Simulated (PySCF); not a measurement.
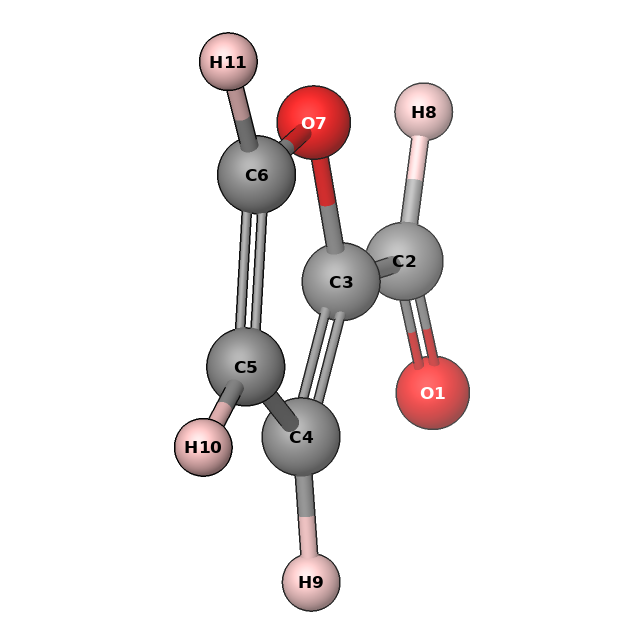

C2 lies behind C3. The molecule seen a little off the C3–C2 bond, C3 in front. Depth is shown by fading: the farther an atom, the more it takes the colour of the background. The geometry was computed by an optimisation with PBE0-D3(BJ)/def2-SVP. No frequency run is at hand to confirm it as a minimum.

What is the torsion angle O7–C3–C2–O1? The sign is positive where the front bond must turn clockwise to cover the back bond.

Answer. 180°, antiperiplanar (anti).

Time and hardware: the PBE0-D3(BJ)/def2-SVP geometry optimisation behind this (11 atoms in its input) took 25 s of wall time on one thread (processor not recorded).
